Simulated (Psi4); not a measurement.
# AlH2O: property calculation

System: AlH2O, multiplicity 2, SMILES [O][AlH2].
Method: HF/jun-cc-pV(D+d)Z, UHF (Psi4 1.11).

The geometry comes from this level: PBE0-D4/def2-TZVP.

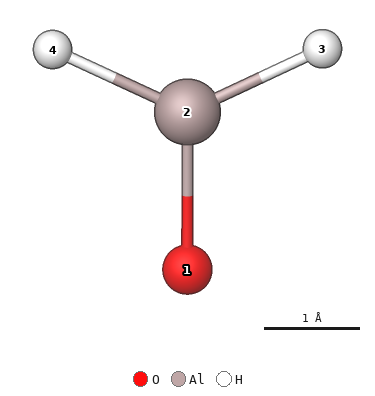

Figure 1. The structure as given in the input (ball-and-stick view, seen at a tilt; atoms are numbered from 1 in the order of the input). Sticks mark near contacts. Bond lengths as drawn: Al–H 1.58 Å and Al–O 1.73 Å.

## Key numbers

| quantity | value |
| --- | --- |
| outcome | converged |
| total energy | −317.936600 hartree |
| basis functions | 55 |
| ⟨S²⟩ | 0.758 |
| dipole moment | 1.94 D |
| hardware | 1 thread of AMD EPYC (Zen 3), 24 GiB of memory available, shared host |
| wall time | 1.8 s |
| peak memory | 0.22 GiB |

## Notes

Settings noted for this run: diis set to false; orbital_optimizer_package set to ooo.

## Input file (input.json)
```
{
 "schema_name": "qcschema_input",
 "schema_version": 1,
 "molecule": {
  "schema_name": "qcschema_molecule",
  "schema_version": 2,
  "symbols": ["O", "Al", "H", "H"],
  "geometry": [0.11829686, -1.61817248, 2.64826219, 0.02135391, 0.05650281, -0.15193398, -2.17242915, -0.68181319, -2.03334531, 2.13746922, 2.1293434, -0.50134434],
  "molecular_charge": 0,
  "molecular_multiplicity": 2
 },
 "driver": "energy",
 "model": {
  "method": "scf",
  "basis": "jun-cc-pV(D+d)Z"
 },
 "keywords": {
  "reference": "uhf",
  "scf_type": "df",
  "diis": false,
  "orbital_optimizer_package": "ooo",
  "maxiter": 100,
  "scf_properties": ["NO_OCCUPATIONS", "QUADRUPOLE", "WIBERG_LOWDIN_INDICES", "ESP_AT_NUCLEI", "DIPOLE"]
 }
}
```

Command:
```bash
psi4 --qcschema input.json -n 1 --memory 1600MB
```

## Output
```
Psi4 1.11 release

   => Loading Basis Set <=

    Name: JUN-CC-PV(D+D)Z
    Role: ORBITAL
    Keyword: BASIS

         ---------------------------------------------------------
                                   SCF
                              UHF Reference
                        1 Threads,   1525 MiB Core
         ---------------------------------------------------------

  ==> Geometry <==

    Molecular point group: c1
    Full point group: C1

    Geometry (in Bohr), charge = 0, multiplicity = 2:

       Center              X                  Y                   Z               Mass
    ------------   -----------------  -----------------  -----------------  -----------------
         O            0.064219014011    -1.109213371714     1.854683120450    15.994914619570
         AL          -0.032723935989     0.565461918286    -0.945513049550    26.981538530000
         H           -2.226506995989    -0.172854081714    -2.826924379550     1.007825032230
         H            2.083391374011     2.638302508286    -1.294923409550     1.007825032230

  Running in c1 symmetry.

  Rotational constants: A =      4.14450  B =      0.50513  C =      0.45025 [cm^-1]
  Rotational constants: A = 124248.94047  B =  15143.29133  C =  13498.15468 [MHz]
  Nuclear repulsion =   43.785131009118416

  Charge       = 0
  Multiplicity = 2
  Electrons    = 23
  Nalpha       = 12
  Nbeta        = 11

  ==> Algorithm <==

  SCF Algorithm Type is DF.
  DIIS disabled.
  MOM disabled.
  Fractional occupation disabled.
  Guess Type is SAD.
  Energy threshold   = 1.00e-06
  Density threshold  = 1.00e-06
  Integral threshold = 1.00e-12

  ==> Primary Basis <==

  Basis Set: JUN-CC-PV(D+D)Z
    Blend: JUN-CC-PV(D+D)Z
    Number of shells: 25
    Number of basis functions: 55
    Number of Cartesian functions: 58
    Spherical Harmonics?: true
    Max angular momentum: 2

   => Loading Basis Set <=

    Name: (JUN-CC-PV(D+D)Z AUX)
    Role: JKFIT
    Keyword: DF_BASIS_SCF

  ==> Integral Setup <==

  DFHelper Memory: AOs need 0.006 GiB; user supplied 1.118 GiB.
  SCF_SUBTYPE=INCORE selected. In-core MEM_DF algorithm will be used.
  Using in-core AOs.

  ==> MemDFJK: Density-Fitted J/K Matrices <==

    J tasked:                   Yes
    K tasked:                   Yes
    wK tasked:                   No
    Memory [MiB]:              1144
    Algorithm:                 Core
    Schwarz Cutoff:           1E-12
    Mask sparsity (%):       0.0000
    Fitting Condition:        1E-10

   => Auxiliary Basis Set <=

  Basis Set: (JUN-CC-PV(D+D)Z AUX)
    Blend: JUN-CC-PVDZ-JKFIT
    Number of shells: 84
    Number of basis functions: 246
    Number of Cartesian functions: 281
    Spherical Harmonics?: true
    Max angular momentum: 3

  Minimum eigenvalue in the overlap matrix is 3.4450765713E-03.
  Reciprocal condition number of the overlap matrix is 7.4906966062E-04.
    Using symmetric orthogonalization.

  ==> Pre-Iterations <==

  SCF Guess: Superposition of Atomic Densities via on-the-fly atomic UHF (no occupation information).

   -------------------------
    Irrep   Nso     Nmo
   -------------------------
     A         55      55
   -------------------------
    Total      55      55
   -------------------------

  ==> Iterations <==

                           Total Energy        Delta E     RMS |[F,P]|

   @DF-UHF iter SAD:  -316.73377273564000   -3.16734e+02   0.00000e+00
   @DF-UHF iter   1:  -317.49875943893204   -3.17499e+02   1.32284e-02 ADIIS+DIIS
   @DF-UHF iter   2:  -317.49875943893204    0.00000e+00   2.27243e-02 EDIIS+DIIS
   @DF-UHF iter   3:  -317.85612579541566   -3.57366e-01   3.01256e-03 ADIIS+DIIS
   @DF-UHF iter   4:  -317.90583658409264   -4.97108e-02   2.23599e-03 ADIIS+DIIS
   @DF-UHF iter   5:  -317.93327752650646   -2.74409e-02   6.09978e-04 ADIIS+DIIS
   @DF-UHF iter   6:  -317.93586807683425   -2.59055e-03   2.80696e-04 ADIIS+DIIS
   @DF-UHF iter   7:  -317.93645468016490   -5.86603e-04   1.61330e-04 ADIIS+DIIS
   @DF-UHF iter   8:  -317.93658829802496   -1.33618e-04   4.17902e-05 DIIS
   @DF-UHF iter   9:  -317.93659874714916   -1.04491e-05   1.21246e-05 DIIS
   @DF-UHF iter  10:  -317.93659953097267   -7.83824e-07   3.90822e-06 DIIS
   @DF-UHF iter  11:  -317.93659962468473   -9.37121e-08   1.47800e-06 DIIS
   @DF-UHF iter  12:  -317.93659963809478   -1.34100e-08   5.46424e-07 Converged
  Energy and wave function converged.

  ==> Post-Iterations <==

   @Spin Contamination Metric:   7.634122417E-03
   @S^2 Expected:                7.500000000E-01
   @S^2 Observed:                7.576341224E-01
   @S   Expected:                5.000000000E-01
   @S   Observed:                5.000000000E-01

    Orbital Energies [Eh]
    ---------------------

    Alpha Occupied:

       1A    -58.499164     2A    -20.609310     3A     -4.915304
       4A     -3.230854     5A     -3.229092     6A     -3.227221
       7A     -1.334416     8A     -0.635376     9A     -0.615393
      10A     -0.540217    11A     -0.517024    12A     -0.450653

    Alpha Virtual:

      13A      0.020116    14A      0.035959    15A      0.041750
      16A      0.051046    17A      0.077268    18A      0.129317
      19A      0.146288    20A      0.213479    21A      0.236627
      22A      0.238388    23A      0.256239    24A      0.368538
      25A      0.380618    26A      0.397045    27A      0.397345
      28A      0.415953    29A      0.453202    30A      0.493346
      31A      0.518662    32A      0.557024    33A      0.742279
      34A      0.996227    35A      1.026438    36A      1.341359
      37A      1.414242    38A      1.494404    39A      1.620728
      40A      1.709226    41A      1.718550    42A      1.745408
      43A      1.970673    44A      2.077677    45A      2.125197
      46A      2.393577    47A      2.419972    48A      2.423624
      49A      2.593467    50A      2.613444    51A      2.889417
      52A      2.906494    53A      2.994334    54A      3.002078
      55A      3.388739

    Beta Occupied:

       1A    -58.499661     2A    -20.569956     3A     -4.916114
       4A     -3.231592     5A     -3.230153     6A     -3.227766
       7A     -1.169967     8A     -0.587416     9A     -0.494144
      10A     -0.486457    11A     -0.452772

    Beta Virtual:

      12A      0.020706    13A      0.036203    14A      0.040509
      15A      0.051362    16A      0.062745    17A      0.077245
      18A      0.131379    19A      0.148209    20A      0.239325
      21A      0.242828    22A      0.251761    23A      0.295794
      24A      0.373175    25A      0.379649    26A      0.395576
      27A      0.414581    28A      0.421580    29A      0.455459
      30A      0.493010    31A      0.519412    32A      0.576770
      33A      0.749834    34A      1.005143    35A      1.030525
      36A      1.441214    37A      1.485326    38A      1.518383
      39A      1.622742    40A      1.721097    41A      1.735799
      42A      1.747323    43A      1.975254    44A      2.081188
      45A      2.159743    46A      2.394081    47A      2.419335
      48A      2.438269    49A      2.593840    50A      2.615517
      51A      3.008723    52A      3.022007    53A      3.022935
      54A      3.103232    55A      3.433857

    Final Occupation by Irrep:
              A
    DOCC [    11 ]
    SOCC [     1 ]
    NA   [    12 ]
    NB   [    11 ]

  @DF-UHF Final Energy:  -317.93659963809404

   => Energetics <=

    Nuclear Repulsion Energy =             43.7851310091184160
    One-Electron Energy =                -528.7734388147632671
    Two-Electron Energy =                 167.0517081675508564
    Total Energy =                       -317.9365996380939805

  UHF NO Occupations:
  HONO-2 :   10  A 1.9986077
  HONO-1 :   11  A 1.9984354
  HONO-0 :   12  A 1.0000000
  LUNO+0 :   13  A 0.0015646
  LUNO+1 :   14  A 0.0013923
  LUNO+2 :   15  A 0.0005649
  LUNO+3 :   16  A 0.0002758

Computation Completed

Properties will be evaluated at   0.000000,   0.000000,   0.000000 [a0]

Properties computed using the SCF density matrix

 Electrostatic potentials at the nuclear coordinates:
 ---------------------------------------------
   Center     Electrostatic Potential (a.u.)
 ---------------------------------------------
    1  O           -22.320363921395
    2 AL           -44.488458402658
    3  H            -1.111506064315
    4  H            -1.111509292206
 ---------------------------------------------

 Multipole Moments:

 ------------------------------------------------------------------------------------
     Multipole            Electronic (a.u.)      Nuclear  (a.u.)        Total (a.u.)
 ------------------------------------------------------------------------------------

 L = 1.  Multiply by 2.5417464519 to convert [e a0] to [Debye]
 Dipole X            :          0.0322521           -0.0547747           -0.0225226
 Dipole Y            :         -0.5509661            0.9427464            0.3917803
 Dipole Z            :          0.9207469           -1.5760525           -0.6553056
 Magnitude           :                                                    0.7638223

 L = 2.  Multiply by 1.3450342976 to convert [e a0^2] to [Debye ang]
 Quadrupole XX       :        -23.8401615            9.3447668          -14.4953947
 Quadrupole XY       :         -6.6360559            5.0710630           -1.5649930
 Quadrupole XZ       :         -5.9895388            4.9514138           -1.0381249
 Quadrupole YY       :        -35.4691962           20.9900664          -14.4791298
 Quadrupole YZ       :         28.1589489          -26.3361399            1.8228090
 Quadrupole ZZ       :        -65.1187477           48.8090580          -16.3096898
 Traceless XX        :         17.6358737          -17.0365303            0.5993434
 Traceless YY        :          6.0068389           -5.3912306            0.6156083
 Traceless ZZ        :        -23.6427126           22.4277609           -1.2149517

 ------------------------------------------------------------------------------------

  Wiberg Bond Indices using Orthogonal Lowdin Orbitals:

  Total Bond Index:
  Irrep: 1 Size: 4 x 4

                 1                   2                   3                   4

    1     0.00000000000000     1.44944470510052     0.07073111625817     0.07073053415719
    2     1.44944470510052     0.00000000000000     0.94061909739741     0.94062623567926
    3     0.07073111625817     0.94061909739741     0.00000000000000     0.00978079300953
    4     0.07073053415719     0.94062623567926     0.00978079300953     0.00000000000000

  Alpha Contribution:
  Irrep: 1 Size: 4 x 4

                 1                   2                   3                   4

    1     0.00000000000000     0.73872131596398     0.03279678370518     0.03279693366682
    2     0.73872131596398     0.00000000000000     0.47188644107699     0.47188970509457
    3     0.03279678370518     0.47188644107699     0.00000000000000     0.00536426824603
    4     0.03279693366682     0.47188970509457     0.00536426824603     0.00000000000000

  Beta Contribution:
  Irrep: 1 Size: 4 x 4

                 1                   2                   3                   4

    1     0.00000000000000     0.71072338913655     0.03793433255298     0.03793360049037
    2     0.71072338913655     0.00000000000000     0.46873265632043     0.46873653058469
    3     0.03793433255298     0.46873265632043     0.00000000000000     0.00441652476350
    4     0.03793360049037     0.46873653058469     0.00441652476350     0.00000000000000

  Atomic Valences:

 #  #
 Irrep: 1
      1:    1.590906355515876
      2:    3.330690038177197
      3:    1.021131006665104
      4:    1.021137562845982

  Natural Orbital Occupations:

  Alpha Occupations:
  HONO-2 :   10  A    1.000
  HONO-1 :   11  A    1.000
  HONO-0 :   12  A    1.000
  LUNO+0 :   13  A    0.000
  LUNO+1 :   14  A    0.000
  LUNO+2 :   15  A    0.000
  LUNO+3 :   16  A    0.000

  Beta Occupations:
  HONO-2 :    9  A    1.000
  HONO-1 :   10  A    1.000
  HONO-0 :   11  A    1.000
  LUNO+0 :   12  A    0.000
  LUNO+1 :   13  A    0.000
  LUNO+2 :   14  A    0.000
  LUNO+3 :   15  A    0.000

  Total Occupations:
  HONO-2 :    9  A    2.000
  HONO-1 :   10  A    2.000
  HONO-0 :   11  A    2.000
  LUNO+0 :   12  A    1.000
  LUNO+1 :   13  A    0.000
  LUNO+2 :   14  A    0.000
  LUNO+3 :   15  A    0.000

	total time  =          1 seconds =       0.02 minutes

    Psi4 run time: 0:00:00.71
```

## File result.json
```
{
 "driver": "energy",
 "model": {
  "method": "scf",
  "basis": "jun-cc-pV(D+d)Z"
 },
 "success": true,
 "return_result": -317.93659963809404,
 "properties": {
  "calcinfo_nbasis": 55,
  "calcinfo_nmo": 55,
  "calcinfo_nalpha": 12,
  "calcinfo_nbeta": 11,
  "calcinfo_natom": 4,
  "nuclear_repulsion_energy": 43.785131009118416,
  "return_energy": -317.93659963809404,
  "scf_one_electron_energy": -528.7734388147633,
  "scf_two_electron_energy": 167.05170816755086,
  "scf_dipole_moment": [-0.022522623707963527, 0.39178032300155774, -0.6553055622808278],
  "scf_total_energy": -317.93659963809404,
  "scf_iterations": 12
 }
}
```
